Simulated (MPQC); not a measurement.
# HF/MINI (Scaled) (hessian update BFGS) run of CH2OS (SMILES OC=S)

Wanted: a geometry optimisation of CH2OS. 

The results are computed with MPQC 2.3.1.

5 further runs of the same task are left out: 3 that didn't finish, 2 set aside as unsound or not needed.

## 1. The structure to begin with

The species is CH2OS (5 atoms), meant as a singlet with charge 0. As SMILES, `OC=S`. All atoms were displaced at random from a relaxed shape. The run starts from this shape.

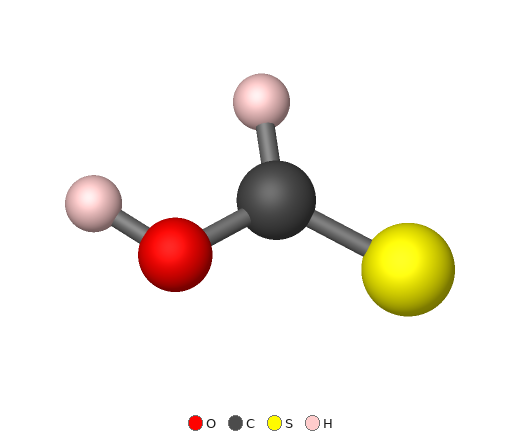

Viewed from a chosen angle; oxygen red, carbon dark grey, sulfur yellow, hydrogen pink.

## 2. A geometry optimisation at HF/MINI (Scaled) (hessian update BFGS)

The input, run.in:

```
% CH2OS
molecule<Molecule>: (
  symmetry = c1
  unit = angstrom
  { atoms geometry } = {
    O  [ -0.953364 -0.253248 0.122623 ]
    C  [ 0.346270 0.005080 0.105143 ]
    S  [ 1.340004 -0.626142 1.145990 ]
    H  [ -1.470510 0.135857 -0.663841 ]
    H  [ 0.717601 0.666172 -0.738772 ]
  }
)
basis<GaussianBasisSet>: (
  name = "MINI (Scaled)"
  molecule = $:molecule
  puream = yes
)
mpqc: (
  checkpoint = no
  savestate = no
  restart = no
  do_energy = yes
  do_gradient = no
  optimize = yes
  coor<SymmMolecularCoor>: (
    molecule = $:molecule
    generator<IntCoorGen>: ( molecule = $:molecule )
  )
  mole<CLHF>: (
    molecule = $:molecule
    basis = $:basis
    total_charge = 0
    memory = 1000000000
    print_evals = yes
    print_npa = yes
    maxiter = 60
    guess_wavefunction<CLHF>: (
      molecule = $:molecule
      total_charge = 0
      memory = 1000000000
      value_accuracy = 1e-3
      basis<GaussianBasisSet>: (
        name = "STO-2G"
        molecule = $:molecule
      )
    )
    coor = $..:coor
  )
  opt<QNewtonOpt>: (
    function = $..:mole
    max_iterations = 40
    update<BFGSUpdate>: ()
    convergence<MolEnergyConvergence>: (
      cartesian = yes
      energy = $..:..:mole
    )
  )
)
```

The run is started by

```sh
$ mpqc -o run.out run.in
```

Output:

```text
MPQC: Massively Parallel Quantum Chemistry
[...]
      CLSCF::init: total charge = 0
[...]
      nbasis = 21
[...]
      iter     1 energy = -490.9461146585 delta = 4.97012e-01
[...]
    symmetry = c1
[...]
  WARNING: IntMolecularCoor::all_to_cartesian(RefSCVector&): too many iterations in geometry update
[...]
  WARNING: IntMolecularCoor::all_to_cartesian(RefSCVector&): too many iterations in geometry update
[...]
  LUMO is    17   A =   0.086086
  total scf energy = -508.6247574789
[...]
  Total Gradient:
       1   O   0.0000093655   0.0000032920  -0.0000048991
       2   C   0.0000013231   0.0000000643   0.0000005045
       3   S   0.0000020564  -0.0000053237   0.0000088196
       4   H  -0.0000044023   0.0000002936   0.0000010388
       5   H  -0.0000083427   0.0000016738  -0.0000054639
  WARNING: IntMolecularCoor::all_to_cartesian(RefSCVector&): too many iterations in geometry update
[...]
  Value of the MolecularEnergy: -508.6247574789
[...]
```

Run time: 3.3 s. Hardware: 1 thread of Intel Xeon at 2.50GHz (Skylake/Cascade Lake), shared host; peak memory 0.27 GiB.

Step by step:

```
step  energy from the first frame kept (eV)  largest force (eV/Å)
   0                                 0.0000                7.5840
   1                                -0.5955                2.3201
   2                                -0.6544                1.2766
   3                                -0.6750                0.2354
   4                                -0.6761                0.0770
   5                                -0.6763                0.0507
   6                                -0.6764                0.0140
   7                                -0.6764                0.0018
   8                                -0.6764                0.0006
```

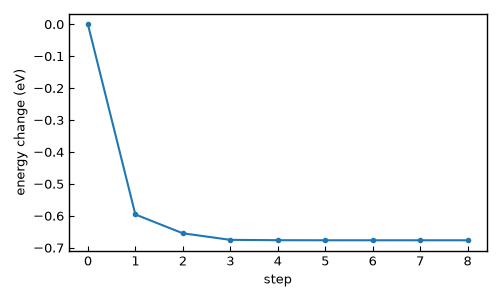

Energy along the run.

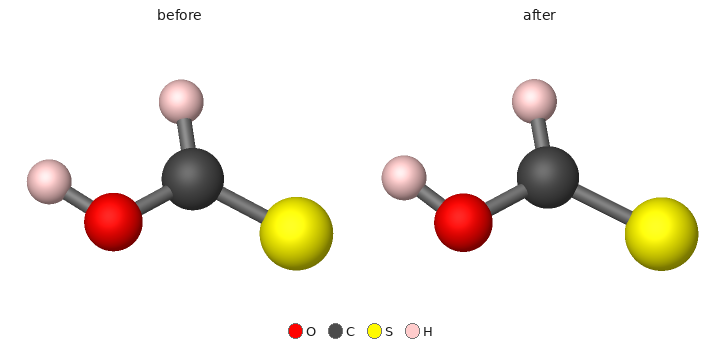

Before and after, at one scale.

After the run. Bond lengths: O1–C2 1.404 Å, C2–S3 1.702 Å, O1–H4 0.998 Å, C2–H5 1.107 Å. Angles: O1–C2–S3 123.0°, O1–C2–H5 114.2°, S3–C2–H5 122.8°, C2–O1–H4 111.2°.

## 3. Outcome

At HF/MINI (Scaled) (hessian update BFGS):

| quantity | value |
| --- | --- |
| total energy at the end | -508.62476 Eh |
| HOMO energy | -9.30 eV |
| LUMO energy | 2.34 eV |
| HOMO–LUMO gap | 11.64 eV |

In words: At the final geometry: Bond lengths: O1–C2 1.404 Å, C2–S3 1.702 Å, O1–H4 0.998 Å, C2–H5 1.107 Å. Angles: O1–C2–S3 123.0°, O1–C2–H5 114.2°, S3–C2–H5 122.8°, C2–O1–H4 111.2°. The optimisation took 8 steps and changed the energy by -0.676 eV.
